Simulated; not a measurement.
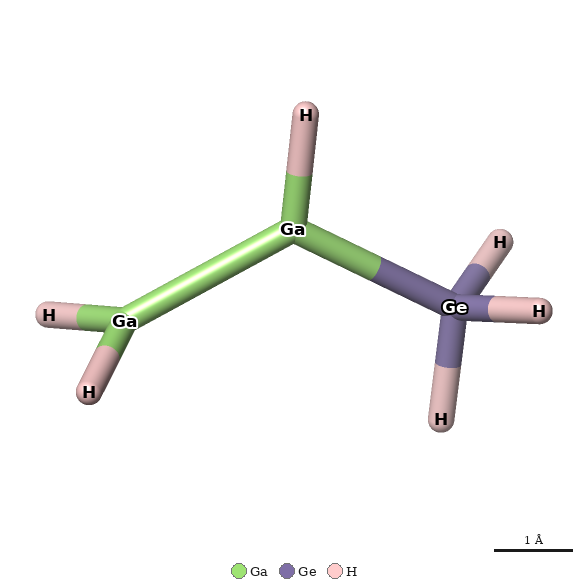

The structure as it stands in the input.

Input:

```yaml
crystal:
  periodic: [false, false, false]
  atoms:
    - {symbol: Ga, position_ang: [-1.800298, 0.657746, -1.502413]}
    - {symbol: Ga, position_ang: [-0.374079, 0.722901, 0.497223]}
    - {symbol: Ge, position_ang: [1.495378, -0.832845, 0.856073]}
    - {symbol: H, position_ang: [-3.098712, -0.235496, -1.568637]}
    - {symbol: H, position_ang: [-1.442717, 1.469380, -2.806934]}
    - {symbol: H, position_ang: [-0.585908, 1.775238, 1.656832]}
    - {symbol: H, position_ang: [2.829286, -0.067518, 0.981611]}
    - {symbol: H, position_ang: [1.668525, -1.861504, -0.278689]}
    - {symbol: H, position_ang: [1.308526, -1.627892, 2.164926]}
basis:
  gaussian: {orbitals: "6-31G*"}
hamiltonian: {xc: {name: r2SCAN}, dispersion: d3bj}
md: {timestep: 0.5 fs, n_steps: 20, ensemble: nve, temperature: 300, initial_velocities: maxwell_boltzmann, seed: 35}
```

It was started with:

```sh
dft run in.yaml --threads 4 --pin off --events-out ev --progress --plain --max-ram 10444MiB
```

What the program printed (its end):

```
mean field -161347.40329845 eV, -5929.4077060200 hartree, gradient 4.3e-5 eV, S^2 0.000000; 0 other end points of the search recorded, 0 dependent functions left out
the calculation of the forces begins
reference -161347.40331941 eV, -5929.4077067903 hartree; 50, 50 occupied and 67, 67 virtual orbitals, 1419 factors
md step    19: t =     9.50 fs  T =   200.5 K  F+E_penalty+E_count = -161347.44934657 eV  E_kin = 0.181377 eV  conserved = -161347.26796977 eV  (26 SCF iters)
these checks for a lower state are left out or cut short: starts, cluster_reference, orbital_swaps, neighbouring_geometries, increment
1419 factors; their error is unknown
mean field -161347.38820588 eV, -5929.4071513783 hartree, gradient 4.2e-5 eV, S^2 0.000000; 0 other end points of the search recorded, 0 dependent functions left out
the calculation of the forces begins
reference -161347.38822685 eV, -5929.4071521490 hartree; 50, 50 occupied and 67, 67 virtual orbitals, 1419 factors
1419 factors; their error is unknown
mean field -161347.38820588 eV, -5929.4071513783 hartree, gradient 4.2e-5 eV, S^2 0.000000; 1 other end points of the search recorded, 0 dependent functions left out
the calculation of the forces begins
reference -161347.38822685 eV, -5929.4071521490 hartree; 50, 50 occupied and 67, 67 virtual orbitals, 1419 factors
md step    20: t =    10.00 fs  T =   183.9 K  F+E_penalty+E_count = -161347.43425987 eV  E_kin = 0.166400 eV  conserved = -161347.26785993 eV  (25 SCF iters)
Total energy: -161347.43428084 eV, -5929.4088446018 hartree
Atom 0 at    -1.782036     0.663696    -1.487993 Å, force    -0.335263    -0.444385    -0.389879 eV/Å
Atom 1 at    -0.385594     0.717854     0.485967 Å, force     0.118193     0.554807     0.763913 eV/Å
Atom 2 at     1.487532    -0.831125     0.853896 Å, force    -0.029710     0.043605     0.197908 eV/Å
Atom 3 at    -2.978471    -0.404897    -1.537194 Å, force     0.156183     0.228786     0.094122 eV/Å
Atom 4 at    -1.577114     1.377837    -2.879800 Å, force     0.061457     0.111228     0.119670 eV/Å
Atom 5 at    -0.630696     1.755363     1.727475 Å, force     0.063296    -0.412159    -0.497675 eV/Å
Atom 6 at     2.853070    -0.153754     0.785223 Å, force     0.238950     0.407594     0.000478 eV/Å
Atom 7 at     1.613436    -1.845024    -0.289621 Å, force    -0.128428    -0.382185     0.079866 eV/Å
Atom 8 at     1.497361    -1.463681     2.281065 Å, force    -0.144679    -0.107291    -0.368403 eV/Å
Dipole moment:    -0.044588     0.069271    -0.000438 e Å
```

The calculation finished and met its thresholds.

Time and hardware: the run behind this (9 atoms in its input) took 19 s of wall time on 4 threads of AMD EPYC 9R45. The host was shared, and the program was a development build.
